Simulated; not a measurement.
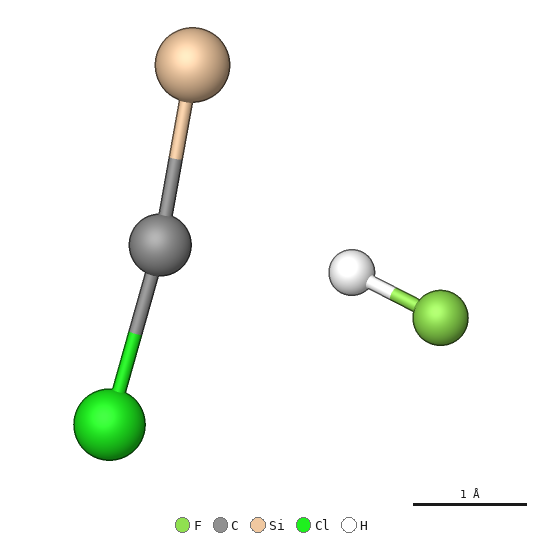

Source: calculation with the program.

A ball-and-stick model of a molecule. Every bond is drawn as one stick, whatever its order.

Charge −1, singlet.

Which formula does it have?

CHClFSi⁻, 5 atoms: 1 carbon, 1 hydrogen, 1 chlorine, 1 fluorine and 1 silicon. Judged by distances it falls into 2 fragments: HF, CClSi.

Which point group does it belong to?

Cs.

How many bonds of each kind are drawn?

1 C–Cl, 1 C–Si, 1 F–H. Sticks follow a distance rule.

Cost: the PBE0-D4/def2-TZVPD run behind this (5 atoms in its input) took 29 s on 2 threads of Arm Neoverse V2. The host was shared with other jobs. The program was a development build.
